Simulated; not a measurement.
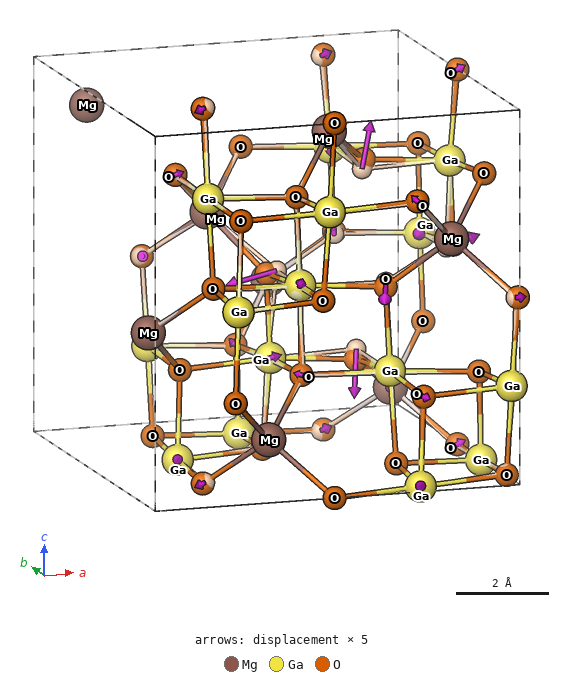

A relaxation of a defect cell of composition Mg8Ga15O32 (cell charge −1). The starting structure is drawn faded, the final one solid; purple arrows show the displacements, 5 times their true length.

Style: ball-and-stick. Shown: the cell of the calculation (origin shifted), slightly off an axis.

These are results of DFT, PBEsol, PAW, plane waves, not measurements. Set-up: plane-wave cutoff 420 eV; k-point mesh 1 × 1 × 1; mesh shifted by (0.25, 0.25, 0.25); collinear spin; atoms relaxed in a fixed cell; force threshold 0.03 eV/Å; at most 80 steps.

**Atoms of which element are displaced furthest, and by how much?**

Oxygen: up to 0.24 Å, against 0.08 Å for gallium.

**What happened in the run?**

After 3 geometry steps the energy has fallen by 1.601 eV per cell of the calculation. Largest force component: 1.8 eV/Å at the start, 0.013 eV/Å at the end. An O atom moves most: 0.24 Å roughly along [−3 0 −1]. By element the largest moves are O 0.24 Å, Ga 0.08 Å, Mg 0.07 Å. The cell doesn't change. Among the contacts that change: Ga–O 2.037 → 1.928 Å, Ga–O 2.018 → 1.927 Å, Ga–O 1.960 → 2.045 Å, Ga–O 2.091 → 2.011 Å. Bond angles that change, for instance: O–Ga–O 82.7° → 97.7°, O–Ga–O 84.0° → 97.7°, O–Ga–O 85.3° → 97.7°. Cost: 10 s on 1 × NVIDIA H100 80GB HBM3 with 2 threads of AMD EPYC 7R13 Processor, peak memory 1.4 GiB.

Limits of the set-up: the periodic images lie only 8.4 Å apart, so the values are limited by the cell's size; the cell is charged, on a uniform background, and energies carry no finite-size correction.
